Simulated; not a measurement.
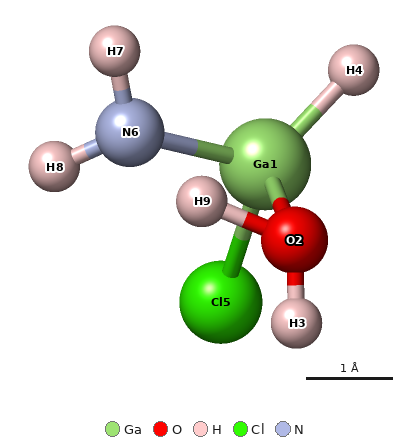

The structure as given in the input (ball-and-stick view, seen at a tilt; atoms are numbered from 1 in the order of the input). Sticks mark near contacts.

GaNH₅ClO: molecular dynamics (part 1 of 4)

System: GaNH₅ClO.
Method: RKS B3LYP-D4/def2-SVP.

It belongs to a series of runs on one base structure; here: dynamics from the highest image of the converged band. Figures and captions count atoms from 1; the log counts them from 0 in places.

## Output
```
Engine: dft, aarch64-unknown-linux-gnu
Functional definition: B3LYP
  parameter a0 = 0.2
  parameter ax = 0.72
  parameter ac = 0.81
  exchange = (1 - a0 - ax)*slater_x + ax*b88_x + a0*exact_x
  correlation = (1 - ac)*vwn_rpa_c + ac*lyp_c
1075 factors; integrals over basis functions are off by at most 3.4e-4 eV
mean field evaluation 1: about -68501.0847 eV, gradient 7.1e1 eV
mean field evaluation 2: about -68484.4781 eV, gradient 1.1e2 eV
mean field evaluation 4: about -68509.9688 eV, gradient 4.8e0 eV
mean field evaluation 8: about -68510.0222 eV, gradient 4.1e-1 eV
mean field evaluation 16: about -68510.0226 eV, gradient 8.4e-6 eV
mean field -68510.02258583 eV, -2517.6968922679 hartree, gradient 8.5e-6 eV, S^2 0.000000; 0 other end points of the search recorded, 0 dependent functions left out
the calculation of the forces begins
reference -68510.02283446 eV, -2517.6969014052 hartree; 34, 34 occupied and 69, 69 virtual orbitals, 1075 factors
md step     0: t =     0.00 fs  T =   100.0 K  F+E_penalty+E_count = -68510.33077546 eV  E_kin = 0.090482 eV  conserved = -68510.24029346 eV  (28 SCF iters)
these checks for a lower state are left out or cut short: starts, cluster_reference, orbital_swaps, neighbouring_geometries, increment
1075 factors; integrals over basis functions are off by at most 3.3e-4 eV
mean field -68510.02053538 eV, -2517.6968169155 hartree, gradient 7.9e-5 eV, S^2 0.000000; 0 other end points of the search recorded, 0 dependent functions left out
the calculation of the forces begins
reference -68510.02078416 eV, -2517.6968260579 hartree; 34, 34 occupied and 69, 69 virtual orbitals, 1075 factors
md step     1: t =     0.50 fs  T =    97.6 K  F+E_penalty+E_count = -68510.32859073 eV  E_kin = 0.088341 eV  conserved = -68510.24024984 eV  (27 SCF iters)
[... from here on the SCF iterations and repeated set-up lines of each step are left out, up to the last step ...]
md step     2: t =     1.00 fs  T =    91.3 K  F+E_penalty+E_count = -68510.32279821 eV  E_kin = 0.082651 eV  conserved = -68510.24014749 eV  (27 SCF iters)
md step     3: t =     1.50 fs  T =    82.9 K  F+E_penalty+E_count = -68510.31499530 eV  E_kin = 0.074967 eV  conserved = -68510.24002842 eV  (25 SCF iters)
md step     4: t =     2.00 fs  T =    74.2 K  F+E_penalty+E_count = -68510.30705352 eV  E_kin = 0.067119 eV  conserved = -68510.23993435 eV  (25 SCF iters)
md step     5: t =     2.50 fs  T =    66.9 K  F+E_penalty+E_count = -68510.30045822 eV  E_kin = 0.060565 eV  conserved = -68510.23989283 eV  (25 SCF iters)
md step     6: t =     3.00 fs  T =    61.8 K  F+E_penalty+E_count = -68510.29587053 eV  E_kin = 0.055961 eV  conserved = -68510.23990956 eV  (24 SCF iters)
md step     7: t =     3.50 fs  T =    58.7 K  F+E_penalty+E_count = -68510.29303891 eV  E_kin = 0.053072 eV  conserved = -68510.23996724 eV  (25 SCF iters)
md step     8: t =     4.00 fs  T =    56.4 K  F+E_penalty+E_count = -68510.29107859 eV  E_kin = 0.051048 eV  conserved = -68510.24003050 eV  (25 SCF iters)
md step     9: t =     4.50 fs  T =    54.1 K  F+E_penalty+E_count = -68510.28902784 eV  E_kin = 0.048968 eV  conserved = -68510.24005964 eV  (25 SCF iters)
md step    10: t =     5.00 fs  T =    51.3 K  F+E_penalty+E_count = -68510.28646369 eV  E_kin = 0.046434 eV  conserved = -68510.24002970 eV  (25 SCF iters)
md step    11: t =     5.50 fs  T =    48.5 K  F+E_penalty+E_count = -68510.28387509 eV  E_kin = 0.043927 eV  conserved = -68510.23994824 eV  (25 SCF iters)
md step    12: t =     6.00 fs  T =    47.2 K  F+E_penalty+E_count = -68510.28253046 eV  E_kin = 0.042672 eV  conserved = -68510.23985828 eV  (25 SCF iters)
md step    13: t =     6.50 fs  T =    48.6 K  F+E_penalty+E_count = -68510.28381454 eV  E_kin = 0.043999 eV  conserved = -68510.23981552 eV  (24 SCF iters)
md step    14: t =     7.00 fs  T =    53.6 K  F+E_penalty+E_count = -68510.28837128 eV  E_kin = 0.048516 eV  conserved = -68510.23985513 eV  (24 SCF iters)
md step    15: t =     7.50 fs  T =    61.5 K  F+E_penalty+E_count = -68510.29557770 eV  E_kin = 0.055611 eV  conserved = -68510.23996621 eV  (24 SCF iters)
md step    16: t =     8.00 fs  T =    70.3 K  F+E_penalty+E_count = -68510.30371029 eV  E_kin = 0.063611 eV  conserved = -68510.24009909 eV  (24 SCF iters)
md step    17: t =     8.50 fs  T =    77.9 K  F+E_penalty+E_count = -68510.31070082 eV  E_kin = 0.070505 eV  conserved = -68510.24019607 eV  (24 SCF iters)
md step    18: t =     9.00 fs  T =    82.7 K  F+E_penalty+E_count = -68510.31502181 eV  E_kin = 0.074799 eV  conserved = -68510.24022305 eV  (25 SCF iters)
md step    19: t =     9.50 fs  T =    84.1 K  F+E_penalty+E_count = -68510.31623010 eV  E_kin = 0.076050 eV  conserved = -68510.24017990 eV  (25 SCF iters)
md step    20: t =    10.00 fs  T =    82.8 K  F+E_penalty+E_count = -68510.31498003 eV  E_kin = 0.074886 eV  conserved = -68510.24009426 eV  (24 SCF iters)
md step    21: t =    10.50 fs  T =    80.2 K  F+E_penalty+E_count = -68510.31260421 eV  E_kin = 0.072600 eV  conserved = -68510.24000457 eV  (24 SCF iters)
md step    22: t =    11.00 fs  T =    78.0 K  F+E_penalty+E_count = -68510.31051431 eV  E_kin = 0.070571 eV  conserved = -68510.23994374 eV  (28 SCF iters)
md step    23: t =    11.50 fs  T =    77.1 K  F+E_penalty+E_count = -68510.30967373 eV  E_kin = 0.069744 eV  conserved = -68510.23993008 eV  (24 SCF iters)
md step    24: t =    12.00 fs  T =    77.7 K  F+E_penalty+E_count = -68510.31030960 eV  E_kin = 0.070348 eV  conserved = -68510.23996155 eV  (25 SCF iters)
md step    25: t =    12.50 fs  T =    79.5 K  F+E_penalty+E_count = -68510.31194554 eV  E_kin = 0.071928 eV  conserved = -68510.24001739 eV  (25 SCF iters)
md step    26: t =    13.00 fs  T =    81.4 K  F+E_penalty+E_count = -68510.31373146 eV  E_kin = 0.073665 eV  conserved = -68510.24006601 eV  (27 SCF iters)
md step    27: t =    13.50 fs  T =    82.7 K  F+E_penalty+E_count = -68510.31494028 eV  E_kin = 0.074861 eV  conserved = -68510.24007941 eV  (27 SCF iters)
md step    28: t =    14.00 fs  T =    83.3 K  F+E_penalty+E_count = -68510.31540016 eV  E_kin = 0.075350 eV  conserved = -68510.24005014 eV  (27 SCF iters)
md step    29: t =    14.50 fs  T =    83.6 K  F+E_penalty+E_count = -68510.31560246 eV  E_kin = 0.075602 eV  conserved = -68510.24000059 eV  (27 SCF iters)
md step    30: t =    15.00 fs  T =    84.4 K  F+E_penalty+E_count = -68510.31635578 eV  E_kin = 0.076382 eV  conserved = -68510.23997418 eV  (26 SCF iters)
md step    31: t =    15.50 fs  T =    86.3 K  F+E_penalty+E_count = -68510.31813602 eV  E_kin = 0.078129 eV  conserved = -68510.24000703 eV  (27 SCF iters)
md step    32: t =    16.00 fs  T =    88.9 K  F+E_penalty+E_count = -68510.32054903 eV  E_kin = 0.080449 eV  conserved = -68510.24010052 eV  (27 SCF iters)
md step    33: t =    16.50 fs  T =    90.7 K  F+E_penalty+E_count = -68510.32232003 eV  E_kin = 0.082107 eV  conserved = -68510.24021351 eV  (27 SCF iters)
md step    34: t =    17.00 fs  T =    90.2 K  F+E_penalty+E_count = -68510.32191732 eV  E_kin = 0.081636 eV  conserved = -68510.24028170 eV  (27 SCF iters)
md step    35: t =    17.50 fs  T =    86.5 K  F+E_penalty+E_count = -68510.31851345 eV  E_kin = 0.078261 eV  conserved = -68510.24025251 eV  (27 SCF iters)
md step    36: t =    18.00 fs  T =    80.3 K  F+E_penalty+E_count = -68510.31275762 eV  E_kin = 0.072640 eV  conserved = -68510.24011766 eV  (27 SCF iters)
md step    37: t =    18.50 fs  T =    74.0 K  F+E_penalty+E_count = -68510.30687553 eV  E_kin = 0.066950 eV  conserved = -68510.23992504 eV  (27 SCF iters)
md step    38: t =    19.00 fs  T =    70.9 K  F+E_penalty+E_count = -68510.30390589 eV  E_kin = 0.064141 eV  conserved = -68510.23976502 eV  (24 SCF iters)
md step    39: t =    19.50 fs  T =    73.6 K  F+E_penalty+E_count = -68510.30632354 eV  E_kin = 0.066599 eV  conserved = -68510.23972440 eV  (24 SCF iters)
md step    40: t =    20.00 fs  T =    82.8 K  F+E_penalty+E_count = -68510.31474041 eV  E_kin = 0.074906 eV  conserved = -68510.23983446 eV  (24 SCF iters)
md step    41: t =    20.50 fs  T =    96.6 K  F+E_penalty+E_count = -68510.32744346 eV  E_kin = 0.087393 eV  conserved = -68510.24005090 eV  (24 SCF iters)
md step    42: t =    21.00 fs  T =   111.4 K  F+E_penalty+E_count = -68510.34106396 eV  E_kin = 0.100784 eV  conserved = -68510.24028045 eV  (24 SCF iters)
md step    43: t =    21.50 fs  T =   123.3 K  F+E_penalty+E_count = -68510.35199131 eV  E_kin = 0.111559 eV  conserved = -68510.24043271 eV  (27 SCF iters)
md step    44: t =    22.00 fs  T =   129.7 K  F+E_penalty+E_count = -68510.35777385 eV  E_kin = 0.117315 eV  conserved = -68510.24045892 eV  (28 SCF iters)
md step    45: t =    22.50 fs  T =   129.9 K  F+E_penalty+E_count = -68510.35789553 eV  E_kin = 0.117530 eV  conserved = -68510.24036567 eV  (27 SCF iters)
md step    46: t =    23.00 fs  T =   125.4 K  F+E_penalty+E_count = -68510.35370727 eV  E_kin = 0.113505 eV  conserved = -68510.24020252 eV  (27 SCF iters)
md step    47: t =    23.50 fs  T =   119.0 K  F+E_penalty+E_count = -68510.34767718 eV  E_kin = 0.107641 eV  conserved = -68510.24003663 eV  (25 SCF iters)
md step    48: t =    24.00 fs  T =   113.2 K  F+E_penalty+E_count = -68510.34236167 eV  E_kin = 0.102441 eV  conserved = -68510.23992074 eV  (24 SCF iters)
md step    49: t =    24.50 fs  T =   110.2 K  F+E_penalty+E_count = -68510.33957814 eV  E_kin = 0.099705 eV  conserved = -68510.23987359 eV  (24 SCF iters)
md step    50: t =    25.00 fs  T =   110.7 K  F+E_penalty+E_count = -68510.34008920 eV  E_kin = 0.100207 eV  conserved = -68510.23988231 eV  (24 SCF iters)
md step    51: t =    25.50 fs  T =   114.8 K  F+E_penalty+E_count = -68510.34377297 eV  E_kin = 0.103851 eV  conserved = -68510.23992247 eV  (24 SCF iters)
md step    52: t =    26.00 fs  T =   121.6 K  F+E_penalty+E_count = -68510.34998734 eV  E_kin = 0.110009 eV  conserved = -68510.23997806 eV  (25 SCF iters)
md step    53: t =    26.50 fs  T =   130.2 K  F+E_penalty+E_count = -68510.35783288 eV  E_kin = 0.117787 eV  conserved = -68510.24004568 eV  (25 SCF iters)
md step    54: t =    27.00 fs  T =   139.4 K  F+E_penalty+E_count = -68510.36623404 eV  E_kin = 0.126108 eV  conserved = -68510.24012597 eV  (27 SCF iters)
md step    55: t =    27.50 fs  T =   147.8 K  F+E_penalty+E_count = -68510.37395953 eV  E_kin = 0.133748 eV  conserved = -68510.24021111 eV  (27 SCF iters)
md step    56: t =    28.00 fs  T =   154.2 K  F+E_penalty+E_count = -68510.37975867 eV  E_kin = 0.139480 eV  conserved = -68510.24027905 eV  (27 SCF iters)
md step    57: t =    28.50 fs  T =   157.4 K  F+E_penalty+E_count = -68510.38269616 eV  E_kin = 0.142397 eV  conserved = -68510.24029940 eV  (27 SCF iters)
md step    58: t =    29.00 fs  T =   157.3 K  F+E_penalty+E_count = -68510.38259843 eV  E_kin = 0.142349 eV  conserved = -68510.24024944 eV  (27 SCF iters)
md step    59: t =    29.50 fs  T =   155.0 K  F+E_penalty+E_count = -68510.38036537 eV  E_kin = 0.140231 eV  conserved = -68510.24013452 eV  (27 SCF iters)
md step    60: t =    30.00 fs  T =   152.4 K  F+E_penalty+E_count = -68510.37785356 eV  E_kin = 0.137856 eV  conserved = -68510.23999751 eV  (24 SCF iters)
md step    61: t =    30.50 fs  T =   151.8 K  F+E_penalty+E_count = -68510.37721829 eV  E_kin = 0.137318 eV  conserved = -68510.23990027 eV  (24 SCF iters)
md step    62: t =    31.00 fs  T =   154.8 K  F+E_penalty+E_count = -68510.37998368 eV  E_kin = 0.140096 eV  conserved = -68510.23988792 eV  (24 SCF iters)
md step    63: t =    31.50 fs  T =   161.8 K  F+E_penalty+E_count = -68510.38636268 eV  E_kin = 0.146399 eV  conserved = -68510.23996352 eV  (24 SCF iters)
md step    64: t =    32.00 fs  T =   171.4 K  F+E_penalty+E_count = -68510.39518561 eV  E_kin = 0.155090 eV  conserved = -68510.24009569 eV  (25 SCF iters)
md step    65: t =    32.50 fs  T =   181.4 K  F+E_penalty+E_count = -68510.40434903 eV  E_kin = 0.164106 eV  conserved = -68510.24024326 eV  (27 SCF iters)
md step    66: t =    33.00 fs  T =   189.1 K  F+E_penalty+E_count = -68510.41145847 eV  E_kin = 0.171092 eV  conserved = -68510.24036692 eV  (29 SCF iters)
md step    67: t =    33.50 fs  T =   192.3 K  F+E_penalty+E_count = -68510.41447031 eV  E_kin = 0.174040 eV  conserved = -68510.24043079 eV  (27 SCF iters)
md step    68: t =    34.00 fs  T =   189.9 K  F+E_penalty+E_count = -68510.41227958 eV  E_kin = 0.171870 eV  conserved = -68510.24040918 eV  (26 SCF iters)
md step    69: t =    34.50 fs  T =   182.2 K  F+E_penalty+E_count = -68510.40513642 eV  E_kin = 0.164837 eV  conserved = -68510.24029954 eV  (27 SCF iters)
md step    70: t =    35.00 fs  T =   170.8 K  F+E_penalty+E_count = -68510.39469185 eV  E_kin = 0.154563 eV  conserved = -68510.24012900 eV  (27 SCF iters)
md step    71: t =    35.50 fs  T =   158.7 K  F+E_penalty+E_count = -68510.38358080 eV  E_kin = 0.143636 eV  conserved = -68510.23994506 eV  (24 SCF iters)
md step    72: t =    36.00 fs  T =   149.1 K  F+E_penalty+E_count = -68510.37467806 eV  E_kin = 0.134880 eV  conserved = -68510.23979810 eV  (24 SCF iters)
md step    73: t =    36.50 fs  T =   144.3 K  F+E_penalty+E_count = -68510.37029314 eV  E_kin = 0.130566 eV  conserved = -68510.23972755 eV  (24 SCF iters)
md step    74: t =    37.00 fs  T =   145.6 K  F+E_penalty+E_count = -68510.37153536 eV  E_kin = 0.131781 eV  conserved = -68510.23975439 eV  (24 SCF iters)
md step    75: t =    37.50 fs  T =   152.6 K  F+E_penalty+E_count = -68510.37797838 eV  E_kin = 0.138100 eV  conserved = -68510.23987871 eV  (24 SCF iters)
md step    76: t =    38.00 fs  T =   163.1 K  F+E_penalty+E_count = -68510.38767615 eV  E_kin = 0.147599 eV  conserved = -68510.24007726 eV  (27 SCF iters)
md step    77: t =    38.50 fs  T =   173.8 K  F+E_penalty+E_count = -68510.39756738 eV  E_kin = 0.157267 eV  conserved = -68510.24030052 eV  (27 SCF iters)
md step    78: t =    39.00 fs  T =   181.1 K  F+E_penalty+E_count = -68510.40429372 eV  E_kin = 0.163818 eV  conserved = -68510.24047536 eV  (27 SCF iters)
md step    79: t =    39.50 fs  T =   182.2 K  F+E_penalty+E_count = -68510.40536145 eV  E_kin = 0.164840 eV  conserved = -68510.24052123 eV  (27 SCF iters)
md step    80: t =    40.00 fs  T =   176.8 K  F+E_penalty+E_count = -68510.40035527 eV  E_kin = 0.159967 eV  conserved = -68510.24038855 eV  (27 SCF iters)
md step    81: t =    40.50 fs  T =   167.4 K  F+E_penalty+E_count = -68510.39161668 eV  E_kin = 0.151512 eV  conserved = -68510.24010485 eV  (27 SCF iters)
md step    82: t =    41.00 fs  T =   159.1 K  F+E_penalty+E_count = -68510.38371012 eV  E_kin = 0.143914 eV  conserved = -68510.23979609 eV  (27 SCF iters)
md step    83: t =    41.50 fs  T =   156.7 K  F+E_penalty+E_count = -68510.38144323 eV  E_kin = 0.141806 eV  conserved = -68510.23963684 eV  (25 SCF iters)
md step    84: t =    42.00 fs  T =   163.0 K  F+E_penalty+E_count = -68510.38723986 eV  E_kin = 0.147502 eV  conserved = -68510.23973789 eV  (25 SCF iters)
md step    85: t =    42.50 fs  T =   176.2 K  F+E_penalty+E_count = -68510.39952233 eV  E_kin = 0.159466 eV  conserved = -68510.24005665 eV  (25 SCF iters)
md step    86: t =    43.00 fs  T =   191.1 K  F+E_penalty+E_count = -68510.41337421 eV  E_kin = 0.172953 eV  conserved = -68510.24042119 eV  (27 SCF iters)
md step    87: t =    43.50 fs  T =   201.7 K  F+E_penalty+E_count = -68510.42311939 eV  E_kin = 0.182468 eV  conserved = -68510.24065090 eV  (27 SCF iters)
md step    88: t =    44.00 fs  T =   203.8 K  F+E_penalty+E_count = -68510.42507073 eV  E_kin = 0.184408 eV  conserved = -68510.24066278 eV  (27 SCF iters)
md step    89: t =    44.50 fs  T =   197.1 K  F+E_penalty+E_count = -68510.41886300 eV  E_kin = 0.178374 eV  conserved = -68510.24048918 eV  (29 SCF iters)
md step    90: t =    45.00 fs  T =   184.4 K  F+E_penalty+E_count = -68510.40704221 eV  E_kin = 0.166815 eV  conserved = -68510.24022702 eV  (27 SCF iters)
md step    91: t =    45.50 fs  T =   169.8 K  F+E_penalty+E_count = -68510.39362128 eV  E_kin = 0.153645 eV  conserved = -68510.23997634 eV  (27 SCF iters)
md step    92: t =    46.00 fs  T =   157.7 K  F+E_penalty+E_count = -68510.38251395 eV  E_kin = 0.142707 eV  conserved = -68510.23980670 eV  (24 SCF iters)
md step    93: t =    46.50 fs  T =   151.0 K  F+E_penalty+E_count = -68510.37640182 eV  E_kin = 0.136651 eV  conserved = -68510.23975089 eV  (24 SCF iters)
md step    94: t =    47.00 fs  T =   150.7 K  F+E_penalty+E_count = -68510.37618296 eV  E_kin = 0.136373 eV  conserved = -68510.23980989 eV  (24 SCF iters)
md step    95: t =    47.50 fs  T =   155.8 K  F+E_penalty+E_count = -68510.38093646 eV  E_kin = 0.140975 eV  conserved = -68510.23996193 eV  (23 SCF iters)
md step    96: t =    48.00 fs  T =   163.7 K  F+E_penalty+E_count = -68510.38827874 eV  E_kin = 0.148111 eV  conserved = -68510.24016808 eV  (27 SCF iters)
md step    97: t =    48.50 fs  T =   170.9 K  F+E_penalty+E_count = -68510.39501352 eV  E_kin = 0.154638 eV  conserved = -68510.24037552 eV  (27 SCF iters)
md step    98: t =    49.00 fs  T =   174.1 K  F+E_penalty+E_count = -68510.39800554 eV  E_kin = 0.157485 eV  conserved = -68510.24052086 eV  (26 SCF iters)
md step    99: t =    49.50 fs  T =   170.9 K  F+E_penalty+E_count = -68510.39520753 eV  E_kin = 0.154672 eV  conserved = -68510.24053578 eV  (27 SCF iters)
md step   100: t =    50.00 fs  T =   161.7 K  F+E_penalty+E_count = -68510.38669128 eV  E_kin = 0.146316 eV  conserved = -68510.24037532 eV  (27 SCF iters)
md step   101: t =    50.50 fs  T =   149.4 K  F+E_penalty+E_count = -68510.37524172 eV  E_kin = 0.135173 eV  conserved = -68510.24006891 eV  (27 SCF iters)
md step   102: t =    51.00 fs  T =   139.3 K  F+E_penalty+E_count = -68510.36576184 eV  E_kin = 0.126002 eV  conserved = -68510.23975952 eV  (27 SCF iters)
md step   103: t =    51.50 fs  T =   136.4 K  F+E_penalty+E_count = -68510.36302404 eV  E_kin = 0.123377 eV  conserved = -68510.23964749 eV  (24 SCF iters)
md step   104: t =    52.00 fs  T =   142.4 K  F+E_penalty+E_count = -68510.36869471 eV  E_kin = 0.128861 eV  conserved = -68510.23983374 eV  (24 SCF iters)
md step   105: t =    52.50 fs  T =   154.4 K  F+E_penalty+E_count = -68510.37989975 eV  E_kin = 0.139688 eV  conserved = -68510.24021185 eV  (27 SCF iters)
md step   106: t =    53.00 fs  T =   166.1 K  F+E_penalty+E_count = -68510.39081081 eV  E_kin = 0.150261 eV  conserved = -68510.24054967 eV  (27 SCF iters)
md step   107: t =    53.50 fs  T =   171.8 K  F+E_penalty+E_count = -68510.39609043 eV  E_kin = 0.155417 eV  conserved = -68510.24067340 eV  (27 SCF iters)
md step   108: t =    54.00 fs  T =   169.1 K  F+E_penalty+E_count = -68510.39356730 eV  E_kin = 0.153003 eV  conserved = -68510.24056396 eV  (27 SCF iters)
md step   109: t =    54.50 fs  T =   159.5 K  F+E_penalty+E_count = -68510.38465989 eV  E_kin = 0.144343 eV  conserved = -68510.24031679 eV  (27 SCF iters)
md step   110: t =    55.00 fs  T =   147.0 K  F+E_penalty+E_count = -68510.37302057 eV  E_kin = 0.132967 eV  conserved = -68510.24005341 eV  (27 SCF iters)
md step   111: t =    55.50 fs  T =   135.7 K  F+E_penalty+E_count = -68510.36268269 eV  E_kin = 0.122820 eV  conserved = -68510.23986231 eV  (24 SCF iters)
md step   112: t =    56.00 fs  T =   129.1 K  F+E_penalty+E_count = -68510.35663668 eV  E_kin = 0.116851 eV  conserved = -68510.23978544 eV  (28 SCF iters)
md step   113: t =    56.50 fs  T =   128.5 K  F+E_penalty+E_count = -68510.35610855 eV  E_kin = 0.116280 eV  conserved = -68510.23982901 eV  (24 SCF iters)
```

Run time: the B3LYP-D4/def2-SVP dynamics run behind this (9 atoms in its input) took 8.9 min of wall time on 2 threads of Arm Neoverse V1, with a peak memory of 0.23 GiB. The command was `dft run input.yaml --threads 2 --pin off --max-ram 3072MiB --backend cpu --events-out ev --progress --plain --runs-dir out`. The host was shared with other jobs. The program was a development build.
